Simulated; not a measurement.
Run report: Bi2Se3, single-point calculation (part 1 of 2)

The run: single-point calculation of Bi2Se3 (R-3m, 5 atoms in the cell). Method and program: DFT PBE, spin-orbit coupling, plane waves, PAW.

Figures and captions count atoms from 1; the log counts them from 0 in places.

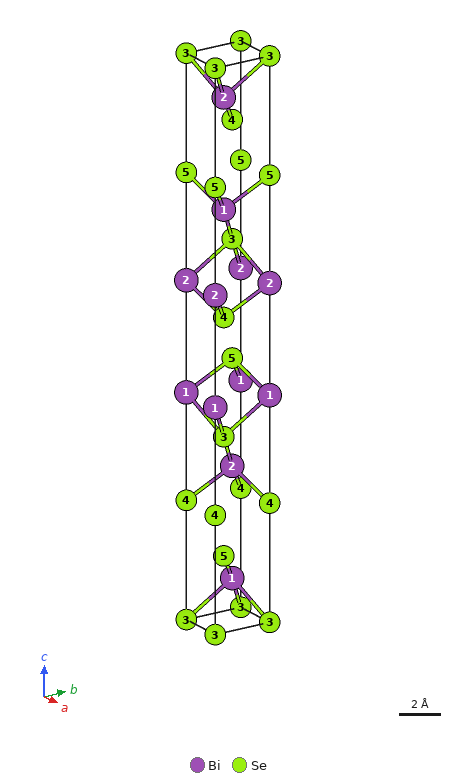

The structure (ball-and-stick view of the cell 3 times as large as that of the calculation, set on its symmetry axes, seen slightly off an axis; atoms are numbered from 1 in the order of the input). Near neighbours in the crystal (not all of them lie inside the picture): Bi has 6 Se at 2.87 to 3.08 Å; Se has 6 Bi at 3.08 Å; Se has 3 Bi at 2.87 Å.

The input
```yaml
crystal:
  lattice:
    - [2.0807408732, 1.2013163033, 9.4607413423]
    - [-2.0807408732, 1.2013163033, 9.4607413423]
    - [0.0, -2.4026326065, 9.4607413423]
  atoms:
    - { symbol: Bi, position: [0.4010046516, 0.4010046516, 0.4010046516] }
    - { symbol: Bi, position: [0.5989953484, 0.5989953484, 0.5989953484] }
    - { symbol: Se, position: [0.0, 0.0, 0.0] }
    - { symbol: Se, position: [0.210497948, 0.210497948, 0.210497948] }
    - { symbol: Se, position: [0.789502052, 0.789502052, 0.789502052] }
basis:
  ecutwfc: 420
  ecutrho_ratio: 4
kpoints:
  mp_grid: { grid: [8, 8, 8] }
hamiltonian:
  xc: pbe
scf:
  occupations: { method: gaussian, width: 0.05 }
output:
  forces: true
  stress: true
  eigenvalues: true
  populations: true
  eigenstates:
    kpoints:
      - [0.3, 0.4, 0.4]
      - [0.303973922, 0.396026078, 0.4]
      - [0.296026078, 0.403973922, 0.4]
      - [0.302294345, 0.402294345, 0.39541131]
      - [0.297705655, 0.397705655, 0.40458869]
      - [0.318068685, 0.418068685, 0.418068685]
      - [0.281931315, 0.381931315, 0.381931315]
      - [0.304432334, 0.39881236, 0.396755306]
      - [0.295567666, 0.40118764, 0.403244694]
      - [0.315586477, 0.409966502, 0.41277649]
      - [0.284413523, 0.390033498, 0.38722351]
      - [0.314398837, 0.414398837, 0.409531796]
      - [0.285601163, 0.385601163, 0.390468204]
      - [0.314050946, 0.409462256, 0.407782679]
      - [0.285949054, 0.390537744, 0.392217321]
      - [0.0, 0.0, 0.0]
      - [0.003973922, -0.003973922, 0.0]
      - [-0.003973922, 0.003973922, 0.0]
      - [0.002294345, 0.002294345, -0.00458869]
      - [-0.002294345, -0.002294345, 0.00458869]
      - [0.018068685, 0.018068685, 0.018068685]
      - [-0.018068685, -0.018068685, -0.018068685]
      - [0.004432334, -0.00118764, -0.003244694]
      - [-0.004432334, 0.00118764, 0.003244694]
      - [0.015586477, 0.009966502, 0.01277649]
      - [-0.015586477, -0.009966502, -0.01277649]
      - [0.014398837, 0.014398837, 0.009531796]
      - [-0.014398837, -0.014398837, -0.009531796]
      - [0.014050946, 0.009462256, 0.007782679]
      - [-0.014050946, -0.009462256, -0.007782679]
    de_dk: true
    e_range: [-0.7460389130002, 0.730291477617]
magnetization:
  noncollinear: true
  spin_orbit: true
```

Launched with:
```bash
dft run input.yaml --threads 8 --pin off --max-ram 15360MiB --backend cpu --events-out ev --progress --plain --runs-dir out
```

Log
```
basis.fft_grid_basis auto: the FFT boxes are laid along the combinations [[1, 0, -1], [0, 1, -1], [0, 0, 1]] of the cell's own vectors, 4.161, 4.161 and 9.761 Å long. The dense box has 30×30×72 points. Along the cell's own vectors, as sized, it would have 72×72×72, 5.76 times as many. Of the 12 symmetry operations that the crystal satisfies within crystal.symmetry.tolerance (time reversal apart; of a slab, those that keep its plane) the dense box along the cell's own vectors carries 12, and the one as laid loses 8 of those. basis.fft_grid_basis: typed keeps the cell's own vectors: state it where this run's energies or levels are differenced outside the engine with another run's, or held beside a run that keeps those vectors.
Engine: dft, aarch64-unknown-linux-gnu
Pseudopotentials: kind: paw_fr
Pseudopotential: Bi, paw_fr, valence charge 15, recommended cutoff 420 eV (normal), Bi.paw#standard-fr
Pseudopotential: Se, paw_fr, valence charge 16, recommended cutoff 420 eV (normal), Se.paw#standard-fr
Functional definition: PBE
  parameter kappa = 0.804
  parameter beta = 0.06672455060314922
  exchange = pbe_x(kappa = kappa, mu = beta*pi^2/3)
  correlation = pbe_c(beta = beta)
non-collinear run that drives no moment, with spin-orbit: no starting moment large enough to seed its density (crystal.atoms[].spin), no starting occupations that ask for one, no magnetisation constraint and no magnetic field, so the semilocal B_xc is pinned to zero
Crystal: 5 atoms, lattice volume = 141.890 Å³
Basis set: ecut = 420 eV, 2731 PW (Γ), FFT grids on a1−a3, a2−a3, a3, exchange–correlation on 60×60×144 points (8 copies of the dense FFT grid, shifted against one another)
Bands: 94, of which v1, the nominal top of the filled ones, is band 78 counted from 1 (77 counted from 0)
Symmetry: 12 space group operations + 12 with time reversal
Magnetic group: BNS 166.98 (UNI 1328), of the structure as read, at distance tolerance 5.2e-5 Å
k-points: 65 of 512
Projection manifold: j_resolved (fully-relativistic pseudo-atomic orbitals)
Non-local potential: Bi, projectors of the file, l = 0: 2, l = 1: 4, l = 2: 4, l = 3: 4
Non-local potential: Se, projectors of the file, l = 0: 2, l = 1: 4, l = 2: 6, l = 3: 2
PAW form: soft (Blöchl's): semilocal exchange-correlation on the pseudo side does not see the compensation charge
PAW one-centre angular grid: Bi, 590 points (default); XC on 96 Gauss nodes
PAW one-centre angular grid: Se, 590 points (default); XC on 96 Gauss nodes
Initial density: superposition of atomic densities (chi_scale 0.1, normalization cell, long waves kept (reshape's long-wave potential 0.38 eV rms))
Initial wavefunctions: pseudopotential atomic-orbital guess
Functional: x = pbe(κ = 0.804, μ = 0.2195149727645171), c = pbe(β = 0.06672455060314922)
SCF iter   1: F=—  HF=-41286.821839 eV  |F-HF|=—  |Δ(HF+E_count)|=         —  Δρ=3.06e-2  dr2=6.73e0  dr2_m=0.00e0 (ungated)  ethr=3.10e-3  |M|=0.00e0 ∫|m|=0.00e0 μB  |m|>n=0.0e0 m-floor=0.0e0 τ_xc=0.0e0  β_m=0.30  ⟨swp⟩=8.2  Hψ=14713  notcnv=0  defer=80
preconditioner: auto → Resta (q_TF=auto, 2.469 Å⁻¹)  ε∞=4.2  [insulator: Δε(μ)=0.330 eV  Ē_g=9.264 eV  σ=0.050 eV  W_gap=1.00  n_scr=36 (ndim 8)  ℏωp=16.5 eV  f_vac=0.013  D(μ)=0.00/eV (n_scr^D=0)  ε∞_Penn≈4.2]
spin=Noncollinear: Resta preconditioning applied to the charge; magnetization (m_x, m_y, m_z) channels mix plain (no charge-response kernel on spin).
SCF iter   2: F=—  HF=-41286.085402 eV  |F-HF|=—  |Δ(HF+E_count)|=   7.36e-1  Δρ=1.68e-2  dr2=4.32e-1  dr2_m=0.00e0 (ungated)  ethr=3.10e-3  |M|=0.00e0 ∫|m|=0.00e0 μB  |m|>n=0.0e0 m-floor=0.0e0 τ_xc=0.0e0  β_m=0.34  ⟨swp⟩=2.3  Hψ=3794  notcnv=0  defer=658
SCF iter   3: F=—  HF=-41286.016814 eV  |F-HF|=—  |Δ(HF+E_count)|=   6.86e-2  Δρ=1.13e-2  dr2=1.47e-1  dr2_m=0.00e0 (ungated)  ethr=5.54e-4  |M|=0.00e0 ∫|m|=0.00e0 μB  |m|>n=0.0e0 m-floor=0.0e0 τ_xc=0.0e0  β_m=0.60  ⟨swp⟩=2.0  Hψ=2987  notcnv=0  defer=658
SCF iter   4: F=—  HF=-41285.993495 eV  |F-HF|=—  |Δ(HF+E_count)|=   2.33e-2  Δρ=2.17e-3  dr2=8.04e-3  dr2_m=0.00e0 (ungated)  ethr=1.88e-4  |M|=0.00e0 ∫|m|=0.00e0 μB  |m|>n=0.0e0 m-floor=0.0e0 τ_xc=0.0e0  β_m=0.60  ⟨swp⟩=2.4  Hψ=4179  notcnv=0  defer=658
SCF iter   5: F=—  HF=-41285.994223 eV  |F-HF|=—  |Δ(HF+E_count)|=   7.27e-4  Δρ=8.00e-4  dr2=8.74e-4  dr2_m=0.00e0 (ungated)  ethr=1.03e-5  |M|=0.00e0 ∫|m|=0.00e0 μB  |m|>n=0.0e0 m-floor=0.0e0 τ_xc=0.0e0  β_m=0.72  ⟨swp⟩=2.0  Hψ=5011  notcnv=0  defer=658
SCF iter   6: F=—  HF=-41285.994929 eV  |F-HF|=—  |Δ(HF+E_count)|=   7.06e-4  Δρ=2.43e-4  dr2=8.85e-5  dr2_m=0.00e0 (ungated)  ethr=1.12e-6  |M|=0.00e0 ∫|m|=0.00e0 μB  |m|>n=0.0e0 m-floor=0.0e0 τ_xc=0.0e0  β_m=0.86  ⟨swp⟩=2.0  Hψ=3558  notcnv=0  defer=658
SCF iter   7: F=—  HF=-41285.995082 eV  |F-HF|=—  |Δ(HF+E_count)|=   1.53e-4  Δρ=5.18e-5  dr2=4.70e-6  dr2_m=0.00e0 (ungated)  ethr=1.13e-7  |M|=0.00e0 ∫|m|=0.00e0 μB  |m|>n=0.0e0 m-floor=0.0e0 τ_xc=0.0e0  β_m=0.93  ⟨swp⟩=2.0  Hψ=3636  notcnv=0  defer=658
SCF iter   8: F=—  HF=-41285.995158 eV  |F-HF|=—  |Δ(HF+E_count)|=   7.59e-5  Δρ=1.47e-5  dr2=4.44e-7  dr2_m=0.00e0 (ungated)  ethr=6.03e-9  |M|=0.00e0 ∫|m|=0.00e0 μB  |m|>n=0.0e0 m-floor=0.0e0 τ_xc=0.0e0  β_m=0.95  ⟨swp⟩=3.0  Hψ=5617  notcnv=0  defer=658
SCF iter   9: F=—  HF=-41285.995159 eV  |F-HF|=—  |Δ(HF+E_count)|=   9.15e-7  Δρ=4.71e-6  dr2=4.50e-8  dr2_m=0.00e0 (ungated)  ethr=5.69e-10  |M|=0.00e0 ∫|m|=0.00e0 μB  |m|>n=0.0e0 m-floor=0.0e0 τ_xc=0.0e0  β_m=0.89  ⟨swp⟩=2.0  Hψ=5261  notcnv=0  defer=658
SCF iter  10: F=—  HF=-41285.995159 eV  |F-HF|=—  |Δ(HF+E_count)|=   4.72e-8  Δρ=2.05e-6  dr2=1.07e-8  dr2_m=0.00e0 (ungated)  ethr=5.76e-11  |M|=0.00e0 ∫|m|=0.00e0 μB  |m|>n=0.0e0 m-floor=0.0e0 τ_xc=0.0e0  β_m=0.82  ⟨swp⟩=2.0  Hψ=5261  notcnv=0  defer=658
SCF iter  11: F=—  HF=-41285.995159 eV  |F-HF|=—  |Δ(HF+E_count)|=   7.84e-9  Δρ=8.11e-7  dr2=2.14e-9  dr2_m=0.00e0 (ungated)  ethr=1.38e-11  |M|=0.00e0 ∫|m|=0.00e0 μB  |m|>n=0.0e0 m-floor=0.0e0 τ_xc=0.0e0  β_m=0.91  ⟨swp⟩=2.0  Hψ=5261  notcnv=0  defer=658
SCF iter  12: F=—  HF=-41285.995159 eV  |F-HF|=—  |Δ(HF+E_count)|=   2.69e-9  Δρ=3.66e-7  dr2=7.13e-10  dr2_m=0.00e0 (ungated)  ethr=2.74e-12  |M|=0.00e0 ∫|m|=0.00e0 μB  |m|>n=0.0e0 m-floor=0.0e0 τ_xc=0.0e0  β_m=0.84  ⟨swp⟩=2.0  Hψ=5001  notcnv=0  defer=658
SCF iter  13: F=—  HF=-41285.995159 eV  |F-HF|=—  |Δ(HF+E_count)|=  1.09e-10  Δρ=1.48e-7  dr2=1.10e-10  dr2_m=0.00e0 (ungated)  ethr=1.00e-12  |M|=0.00e0 ∫|m|=0.00e0 μB  |m|>n=0.0e0 m-floor=0.0e0 τ_xc=0.0e0  β_m=0.83  ⟨swp⟩=2.0  Hψ=3311  notcnv=0  defer=658
SCF iter  14: F=—  HF=-41285.995159 eV  |F-HF|=—  |Δ(HF+E_count)|=  3.64e-11  Δρ=6.04e-8  dr2=1.20e-11  dr2_m=0.00e0 (ungated)  ethr=1.00e-12  |M|=0.00e0 ∫|m|=0.00e0 μB  |m|>n=0.0e0 m-floor=0.0e0 τ_xc=0.0e0  β_m=0.78  ⟨swp⟩=1.7  Hψ=2821  notcnv=0  defer=658
SCF iter  15: F=-41285.995159 eV  HF=-41285.995159 eV  |F-HF|=7.28e-12  |Δ(HF+E_count)|=  7.28e-12  Δρ=2.01e-8  dr2=8.74e-13  dr2_m=0.00e0 (ungated)  ethr=1.00e-12  |M|=0.00e0 ∫|m|=0.00e0 μB  |m|>n=0.0e0 m-floor=0.0e0 τ_xc=0.0e0  ⟨swp⟩=12.4  Hψ=16939  notcnv=0
SCF 1 converged in 15 iterations: F = -41285.995159 eV  dr2 = 8.74e-13
  greatest PAW one-centre occupation: 0.999 electrons in one spin orbital (limit 2), on the Se atom at site 3 (counted from 0), in its partial waves of l = 2
```

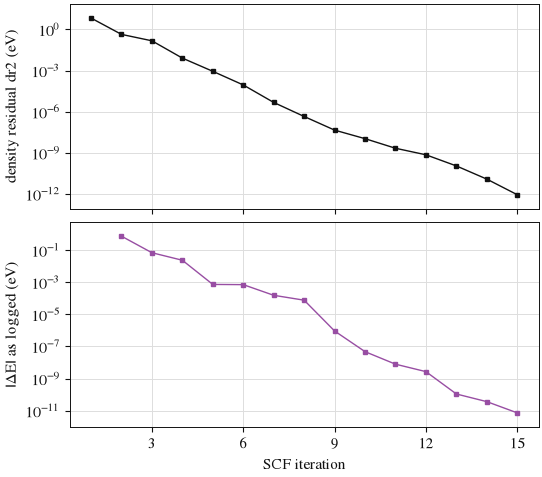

Convergence of the self-consistent field: density residual dr2 and size of the energy change against the SCF iteration. The residual falls at every step.

```
NSCF: frozen V_eff on 30 k-points
SCF converged after 15 iterations
Magnetization: |M| = 0.0000 μB,  M = (+0.0000, +0.0000, +0.0000) μB
Absolute magnetization: 0.0000 μB (∫|m|)
  site 0: m = (+0.0000, +0.0000, +0.0000) μB, |m| = 0.0000 μB  (R = 1.18 Å)
  site 1: m = (+0.0000, +0.0000, +0.0000) μB, |m| = 0.0000 μB  (R = 1.18 Å)
  site 2: m = (+0.0000, +0.0000, +0.0000) μB, |m| = 0.0000 μB  (R = 1.27 Å)
  site 3: m = (+0.0000, +0.0000, +0.0000) μB, |m| = 0.0000 μB  (R = 1.18 Å)
  site 4: m = (+0.0000, +0.0000, +0.0000) μB, |m| = 0.0000 μB  (R = 1.18 Å)
Free energy (F): -41285.995159 eV
Harris-Foulkes:  -41285.995159 eV  (|F-HF|=7.28e-12)
Internal energy: -41285.995159 eV  (E = F + TS)
E sigma→0 (E₀):  -41285.995159 eV
Entropy (-TS):   -0.000000 eV (-0.000 meV/atom)
Fermi energy:    8.947773 eV
```

A run of the PBE single point with spin-orbit coupling behind this (5 atoms in its input) needed 50 s of wall time on 8 threads of Arm Neoverse V2, with a peak memory of 2.4 GiB. The host was shared, so the time is rough. The program was a development build.
